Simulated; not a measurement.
# Calculations on BH$_{3}$S$_{2}$O

**1. Relaxation**

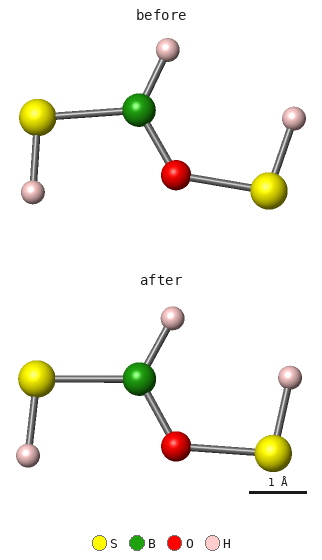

The structure of BH3S2O before (top) and after (bottom) a relaxation, at one scale.

A ball-and-stick model, seen face on.

The run was meant to prepare an end point of a later path (torsion) calculation, from a guessed geometry; whether the relaxed structure still is that end point isn't judged here.

Theory: RKS PBE-D4/def2-SVP. (no spin polarisation; force threshold 0.015 eV/Å; at most 40 steps)

> Describe what moved and what it gained.

The largest move after the best rigid fit is that of an H atom, 0.13 Å. Largest moves by element: H 0.13 Å, O 0.11 Å, S 0.09 Å, B 0.07 Å. Some distances before and after: O–S 1.665 → 1.717 Å, B–H 1.174 → 1.218 Å, H–S 1.328 → 1.364 Å, B–O 1.331 → 1.364 Å. Bond angles that change, for instance: B–O–S 129.8° → 123.3°, S–B–O 115.9° → 119.2°, O–B–H 125.0° → 122.8°. After 6 geometry steps the energy has fallen by 0.130 eV. The largest force component goes from 1.1 to 0.0036 eV/Å.

**2. Relaxation**

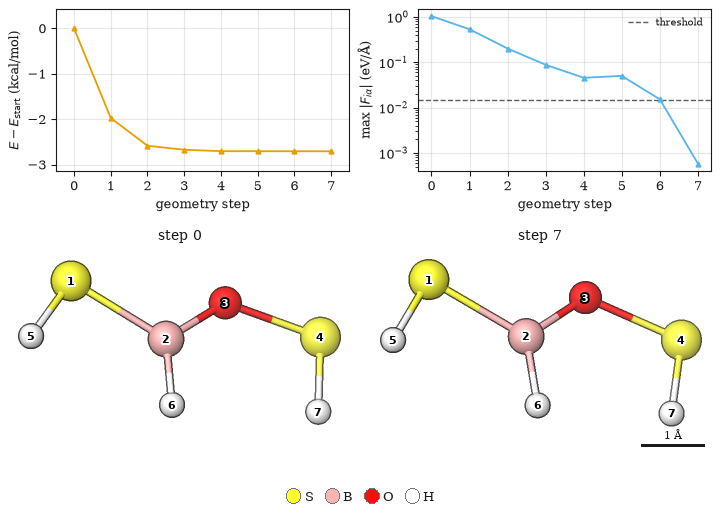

First and last geometry of a relaxation of BH₃S₂O, with the history of the run. A ball-and-stick model, seen at a tilt.

The run was meant to prepare an end point of a later path (torsion) calculation, from a guessed geometry; whether the relaxed structure still is that end point isn't judged here.

Level of theory: RKS PBE-D4/def2-SVP.

The input:
```yaml
crystal:
  periodic: [false, false, false]
  atoms:
    - { symbol: S, position_ang: [-1.31191, 1.59818, 0.67828] }
    - { symbol: B, position_ang: [0.04778, 0.49187, 0.3265] }
    - { symbol: O, position_ang: [1.22222, 0.82621, 0.85583] }
    - { symbol: S, position_ang: [2.69574, 0.05906, 0.74808] }
    - { symbol: H, position_ang: [-2.24465, 0.93435, 0.0058] }
    - { symbol: H, position_ang: [-0.14586, -0.45663, -0.3381] }
    - { symbol: H, position_ang: [2.33077, -0.97879, -0.03107] }
basis:
  gaussian: { orbitals: def2-SVP }
hamiltonian:
  xc: pbe
  dispersion: d4
relax:
  f_tol: 0.015
  max_steps: 40
output:
  orbitals: {}
```

Launched with:
```bash
dft run input.yaml --threads 1 --pin off --max-ram 2048MiB --backend cpu --events-out ev --progress --plain --runs-dir out
```

Q: What do the curves and the structures tell?

A: It converged. Over 7 geometry steps the energy falls by 2.71 kcal/mol. The largest force component goes from 1 to 0.00059 eV/Å. H7 moves most after the best rigid fit: 0.13 Å. Largest moves by element: H 0.13 Å, O 0.10 Å, S 0.05 Å, B 0.05 Å. Among the contacts that change: O3–S4 1.665 → 1.710 Å, B2–H6 1.174 → 1.219 Å, S1–H5 1.328 → 1.361 Å, B2–O3 1.331 → 1.363 Å. Among the angles between lasting bonds that change: B2–O3–S4 129.8° → 123.6°, B2–S1–H5 97.2° → 94.3°, S1–B2–H6 119.1° → 121.9°.

**3. Path**

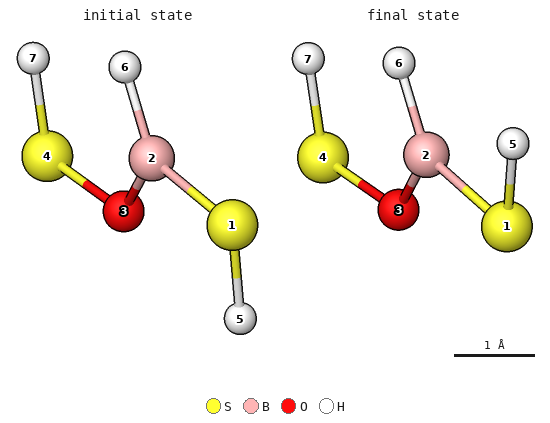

The two relaxed end points of a path for BH$_{3}$S$_{2}$O. The picture is a ball-and-stick view, seen from a free direction.

The calculation used RKS PBE-D4/def2-SVP.

Settings: 5 movable images; climbing image; force threshold 0.05 eV/Å; iteration limit 60.

Start:
```xyz
7

S    -1.2821    1.6425    0.7134
B     0.0060    0.4477    0.2899
O    -0.3134   -0.6268   -0.4868
S     0.8258   -1.8236   -0.9536
H    -2.2850    1.0095    0.0390
H     1.1303    0.6434    0.7168
H     1.9185   -1.2927   -0.3187
```

End:
```xyz
7

S    -1.8897    1.0446    0.1662
B    -0.2852    0.2048    0.0559
O    -0.2635   -0.9434   -0.6778
S     1.1412   -1.8906   -0.9114
H    -1.4213    2.0578    0.9442
H     0.7106    0.6437    0.6058
H     2.0081   -1.1168   -0.1829
```

### What barrier does the band find between them, and by what path?

Forward barrier 10.9 kcal/mol, backward barrier 9.9 kcal/mol, with image 3 at the top; the reaction energy is +1.0 kcal/mol. The motion is a rotation about the S1–B2 bond by about 180°. No bond forms or breaks between the ends. Among the angles between lasting bonds that change up to the highest image: S1–B2–H6 118.0° → 123.3°, B2–S1–H5 95.8° → 91.8°. The band converged in 8 iterations. The largest component of the band force went from 38 to 0.02 eV/Å. The climbing image converged on the top of the path. Its vibrational analysis gives one imaginary mode (412i cm⁻¹), as a transition state must have.

Energies of the converged images:

```tsv
image	path (Å)	E (kcal/mol)
0	0.00	0.0
1	0.49	1.7
2	0.97	7.7
3	1.45	10.9
4	1.95	8.1
5	2.46	3.2
6	2.96	1.0
```

The geometry at the top of the path:

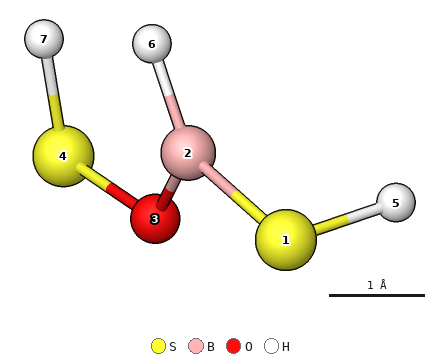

Wall time of the runs: PBE-D4/def2-SVP relaxation (2 runs, 7 atoms), 35 to 39 s each; PBE-D4/def2-SVP vibrational analysis, 1.7 min; PBE-D4/def2-SVP path search (7 atoms), 2.9 min. They ran on one thread of Intel Xeon at 2.5 GHz (Skylake/Cascade Lake). Each time covers all that its run computed. The hosts were shared with other jobs. The program was a development build.
